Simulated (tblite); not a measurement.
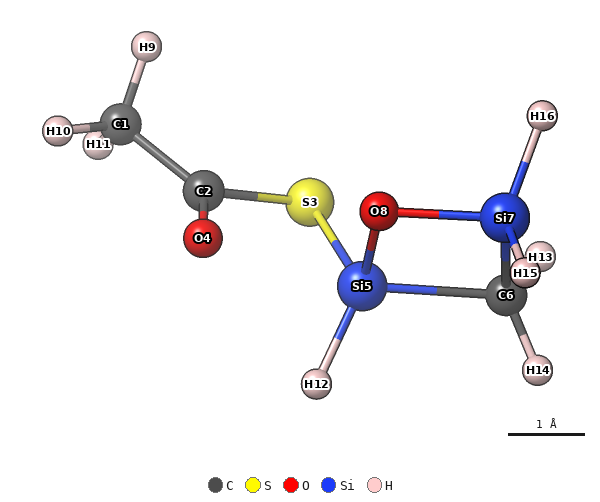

Figure 1. The input geometry (ball-and-stick view, seen at a tilt; atoms are numbered from 1 in the order of the input).

Run report: C₃H₈O₂SSi₂, relaxed scan

C₃H₈O₂SSi₂, computed with GFN2-xTB relaxed scan under a harmonic restraint, gas phase (tblite 0.8.0).

Input file
```
{"job": {"xc": "GFN2-xTB", "basis": "xTB", "coordinate": [["d", [4, 3], 1], ["d", [4, 2], -1]], "kind": "drive"}, "charge": 0, "multiplicity": 1}
C     -3.268715     0.549554     0.452513
C     -1.908770     0.103136     0.037494
S     -1.005311     1.038300    -1.069766
O     -1.355971    -0.901945     0.467661
Si     0.584523    -0.413957    -0.507180
C      2.246815     0.368790    -1.101239
Si     2.652662     0.362933     0.755726
O      1.085781    -0.186714     1.031120
H     -3.193810     1.492600     0.996321
H     -3.715685    -0.203309     1.097918
H     -3.887639     0.720345    -0.425905
H      0.390505    -1.743611    -1.051259
H      2.196474     1.366932    -1.531767
H      2.852497    -0.249046    -1.755536
H      3.547353    -0.693417     1.202434
H      2.760224     1.657397     1.402692
```

The first line tells a small driver script what to run in tblite; the rest is the geometry in Å.

Launch command:
```bash
OMP_NUM_THREADS=1 python <driver script> task.json out
```

The program's output
```
point  coordinate     E/eV
  0     -0.155     -692.01574
  1     -0.312     -692.01365
  2     -0.519     -692.14703
  3     -0.666     -692.36380
  4     -0.809     -692.46177
  5     -0.954     -692.52644
  6     -1.101     -692.56333
  7     -1.253     -692.58448
```

Key numbers

| quantity | value |
| --- | --- |
| outcome | converged |
| hardware | 1 CPU thread, shared host |
| wall time | 3 s |
| peak memory | 0.19 GiB |

Hardware: one thread of Arm Neoverse V1. The machine was shared with other jobs.
